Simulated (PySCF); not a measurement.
**Run report: C5H14BN, NMR shielding calculation**

System: C5H14BN.
Method: GIAO PW91/pcSseg-1 NMR shielding, non-relativistic, gas phase (PySCF 2.14.0).

The geometry comes from this level: GFN2-xTB. It belongs to a series of runs on one base structure; here: PW91/pcSseg-1; grid level 1; guess vsap. Figures and captions count atoms from 1; the log counts them from 0 in places.

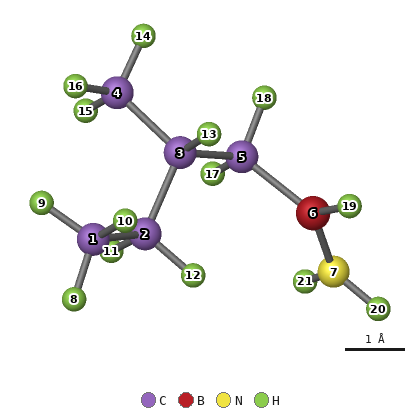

**Figure 1.** The structure (ball-and-stick view, seen at a tilt; atoms are numbered from 1 in the order of the input). Bond lengths as drawn: B–C 1.59 Å, B–H 1.17 Å, B–N 1.38 Å, C–C 1.52 to 1.54 Å, C–H 1.09 to 1.10 Å and H–N 1.01 Å.

Input
```
{"job": {"kind": "nmr", "xc": "PW91", "basis": "pcSseg-1", "pop": true, "scf": {"guess": "vsap"}, "grid": 1}, "charge": 0, "multiplicity": 1}
C     -2.400178    -0.688575    -0.123599
C     -0.925320    -0.489784    -0.453785
C     -0.234771     0.571971     0.409444
C     -0.777734     1.970278     0.119194
C      1.282438     0.523215     0.169527
B      1.944822    -0.871297     0.556361
N      2.716848    -1.547029    -0.367804
H     -2.811258    -1.507603    -0.710426
H     -2.976876     0.205655    -0.344946
H     -2.524624    -0.927087     0.930626
H     -0.823993    -0.214737    -1.506790
H     -0.400710    -1.437170    -0.308278
H     -0.424401     0.335562     1.462270
H     -0.252183     2.712781     0.716309
H     -0.641269     2.219717    -0.931783
H     -1.837003     2.038502     0.354482
H      1.471800     0.786174    -0.874990
H      1.741539     1.311380     0.773646
H      1.803754    -1.344608     1.621182
H      3.177760    -2.423771    -0.190076
H      2.882440    -1.206631    -1.301034
```

The first line tells a small driver script what to run in PySCF; the rest is the geometry in Å.

Run as:
```bash
OMP_NUM_THREADS=1 python <driver script> task.json out
```

Output
```
final grid: 70808 points
cycle   1  E = -264.8271055120  dE =  1.118e+01  |g| = 5.886e+00  |ddm| = 2.469e+01
cycle   2  E = -220.1600922323  dE =  4.467e+01  |g| = 1.340e+01  |ddm| = 2.613e+01
cycle   3  E = -270.1389902392  dE = -4.998e+01  |g| = 5.305e+00  |ddm| = 1.149e+01
cycle   4  E = -255.5270965766  dE =  1.461e+01  |g| = 7.101e+00  |ddm| = 1.332e+01
cycle   5  E = -278.0875638624  dE = -2.256e+01  |g| = 1.099e+00  |ddm| = 1.335e+01
cycle   6  E = -278.2704550894  dE = -1.829e-01  |g| = 8.197e-01  |ddm| = 1.665e+00
cycle   7  E = -278.4218738013  dE = -1.514e-01  |g| = 2.998e-01  |ddm| = 7.888e-01
cycle   8  E = -278.4370824659  dE = -1.521e-02  |g| = 1.419e-01  |ddm| = 3.408e-01
cycle   9  E = -278.4416526166  dE = -4.570e-03  |g| = 3.968e-02  |ddm| = 1.366e-01
cycle  10  E = -278.4420657111  dE = -4.131e-04  |g| = 7.902e-03  |ddm| = 4.363e-02
cycle  11  E = -278.4420800505  dE = -1.434e-05  |g| = 3.347e-03  |ddm| = 1.223e-02
cycle  12  E = -278.4420823848  dE = -2.334e-06  |g| = 1.288e-03  |ddm| = 3.638e-03
cycle  13  E = -278.4420828050  dE = -4.202e-07  |g| = 1.878e-04  |ddm| = 1.372e-03
cycle  14  E = -278.4420828127  dE = -7.726e-09  |g| = 7.729e-05  |ddm| = 2.481e-04
cycle  15  E = -278.4420828139  dE = -1.203e-09  |g| = 3.974e-05  |ddm| = 9.189e-05
cycle  16  E = -278.4420828143  dE = -3.671e-10  |g| = 1.128e-05  |ddm| = 4.730e-05
converged SCF energy = -278.4420828143

GIAO shielding tensors (ppm)
atom      isotropic    diamagn.    paramagn.     s11        s22        s33       span
  0 C      165.704     246.101     -80.397    151.421    163.057    182.633     31.211
  1 C      142.475     250.303    -107.827    131.074    135.460    160.891     29.817
  2 C      141.562     248.359    -106.797    131.368    143.152    150.166     18.798
  3 C      156.289     247.739     -91.450    138.013    148.877    181.976     43.963
  4 C      140.931     250.103    -109.172    120.240    137.996    164.556     44.316
  5 B       54.422     196.481    -142.059      9.652     40.581    113.034    103.383
  6 N      142.557     314.473    -171.916     44.547    186.204    196.919    152.371
  7 H       30.542      28.775       1.767     26.003     28.021     37.601     11.598
  8 H       30.461      30.411       0.050     25.822     29.986     35.575      9.753
  9 H       30.941      30.563       0.378     26.940     29.037     36.846      9.906
 10 H       30.908      34.220      -3.312     27.306     31.099     34.318      7.012
 11 H       30.230      34.527      -4.297     24.309     31.797     34.583     10.274
 12 H       30.074      34.811      -4.737     27.370     28.730     34.121      6.751
 13 H       30.591      30.780      -0.189     26.806     28.323     36.642      9.836
 14 H       31.294      31.822      -0.528     28.487     29.043     36.352      7.865
 15 H       30.060      31.286      -1.226     25.076     29.262     35.843     10.767
 16 H       31.271      34.798      -3.527     28.638     30.711     34.465      5.827
 17 H       30.388      32.159      -1.772     26.592     29.254     35.317      8.726
 18 H       26.648      31.399      -4.751     24.258     26.343     29.343      5.084
 19 H       27.268      28.581      -1.313     22.925     23.500     35.378     12.453
 20 H       27.458      31.840      -4.382     23.404     26.061     32.909      9.505
```

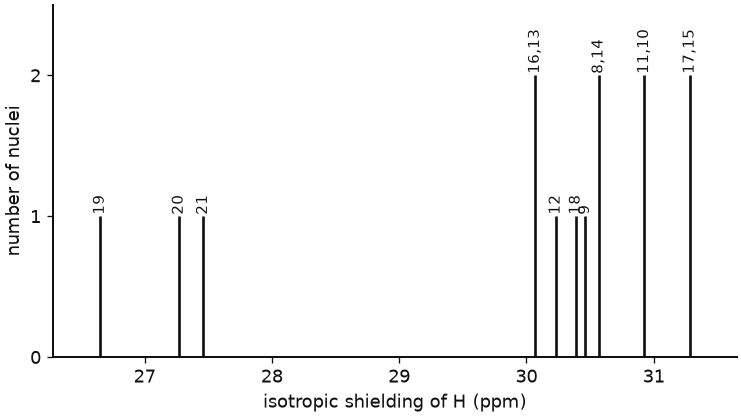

**Figure 2.** Isotropic shieldings of the hydrogen nuclei in this fixed geometry, labelled by atom number; shielding grows to the right, so chemical shift grows to the left. The least shielded is H19 (26.6 ppm), the most shielded H15 (31.3 ppm).

Summary

- outcome: converged
- total energy: −278.442083 hartree
- HOMO: −6.83 eV
- LUMO: −0.25 eV
- dipole moment: 1.81 D
- isotropic shielding, C: 140.9 to 165.7 ppm
- isotropic shielding, B: 54.4 ppm
- isotropic shielding, N: 142.6 ppm
- isotropic shielding, H: 26.6 to 31.3 ppm
- hardware: 1 CPU thread, shared host
- wall time: 58 s
- peak memory: 0.73 GiB

Settings chosen away from the usual ones: PW91/pcSseg-1; grid level 1; guess vsap.

Hardware: one thread of Arm Neoverse N1. The machine was shared with other jobs.
